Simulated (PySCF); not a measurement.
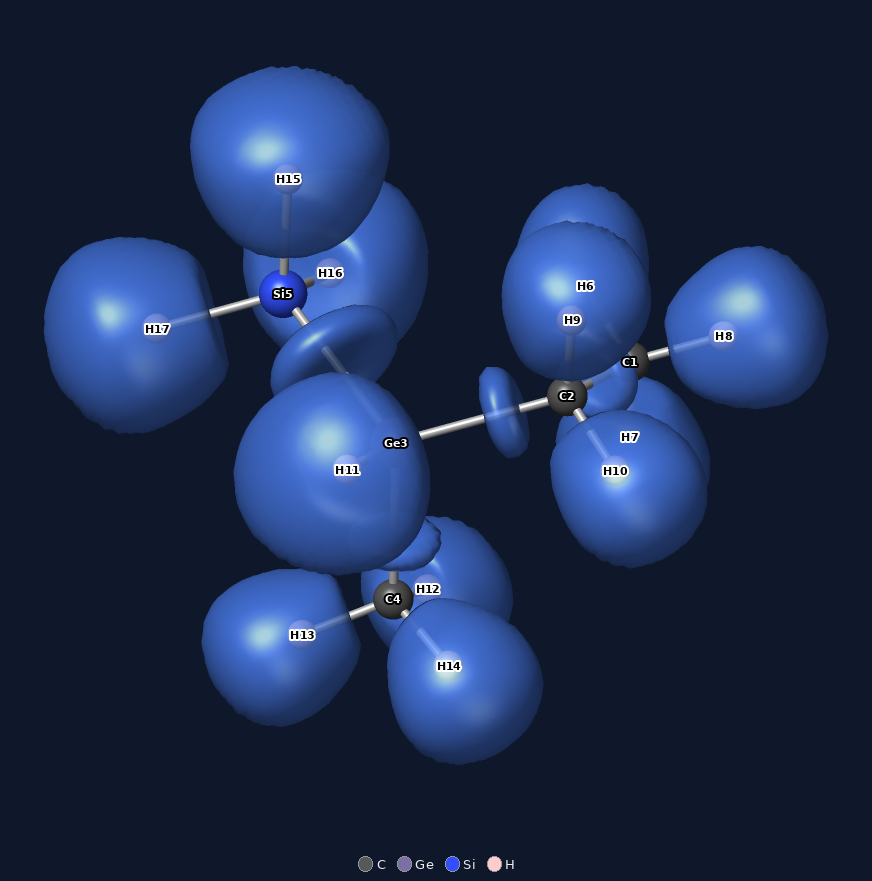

Figure 1: C3H12GeSi. Isosurface of the ELF at 0.8 (blue), seen across its widest extent. Only the valence region is drawn (cores and ρ < 0.01 e/Å³ removed).

Geometry: GFN2-xTB.

Level of theory: PBE0/def2-SVPD, SCF density, gas phase (PySCF 2.14.0).

Input

```
{"job": {"kind": "uv", "xc": "PBE0", "basis": "def2-SVPD", "nstates": 6, "ntriplets": 2}, "charge": 0, "multiplicity": 1}
C      2.058475    -0.322161    -0.223107
C      1.164694    -0.451834     1.002361
Ge    -0.744852    -0.021444     0.600746
C     -1.474513    -1.477320    -0.532624
Si    -1.031595     2.105432    -0.358153
H      2.025931     0.693499    -0.615924
H      1.733381    -1.000287    -1.010526
H      3.093751    -0.558542     0.019866
H      1.527995     0.213588     1.787555
H      1.228996    -1.466930     1.398419
H     -1.468014    -0.161844     1.939365
H     -1.005512    -1.468817    -1.513806
H     -2.545820    -1.363758    -0.677261
H     -1.297846    -2.451347    -0.083334
H     -0.470648     3.151300     0.497920
H     -0.356851     2.182421    -1.656762
H     -2.444568     2.410075    -0.584645
```

Command:

```sh
OMP_NUM_THREADS=1 python probes_run.py task.json out
```

Question: Where are the electrons localised?

Answer: At this value the surface marks out one region between bonded C–C atoms (shared pairs), one region between bonded Ge–Si atoms (shared pairs), twelve regions around hydrogen nuclei and two lobes of the valence shell of C pointing towards Ge (polar bonds). Along the contacts the grid gives the following. C–C (1.52 Å): the ELF peaks at about 0.95 between the atoms, as expected for localised, covalent bonding. C–Ge (1.98 Å): the ELF peaks at about 0.95 in the valence shell of C, 0.7 Å from its nucleus, and is about 0.70 at the midpoint.

Run time: the TDDFT PBE0/def2-SVPD run behind this (17 atoms in its input) took 44 s of wall time on one thread of Arm Neoverse V1, with a peak memory of 0.91 GiB. The host was shared with other jobs.
